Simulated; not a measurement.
# Structure: 1T-ZrS₂ monolayer

1T-ZrS₂ monolayer; a = 3.648 Å in the plane. The atoms were relaxed with PBE with D3(BJ) dispersion.

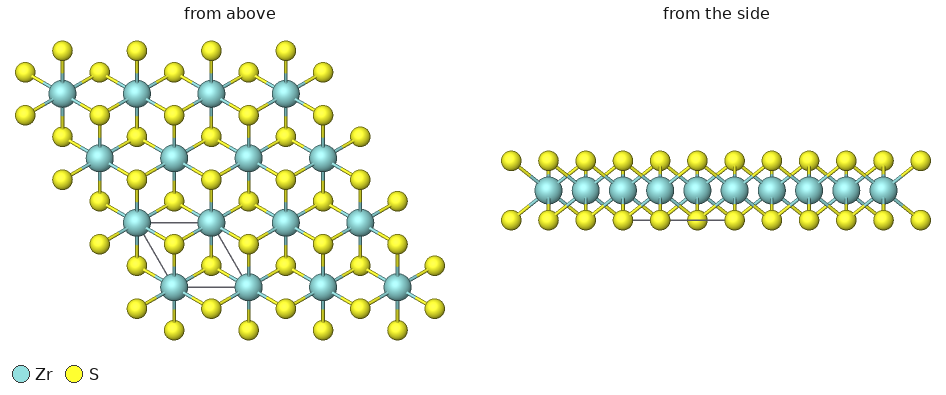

From bottom to top the planes hold S, Zr, S, and the layer measures 2.91 Å from the lowest to the highest nuclei. Around each Zr lie six S, at the corners of an octahedron, 2.56 Å away. Seen from above, the upper and lower neighbours of Zr show at different places, turned by about 60°, which tells the octahedron from a prism.

Measured cost: 17 s on 4 threads of Intel Xeon Platinum 8488C (Sapphire Rapids), shared host (relaxation of atoms, PBE-D3(BJ), ZrS2, 3 atoms, charge +0.069156, k-mesh 18×18×1, cutoff 420 eV).
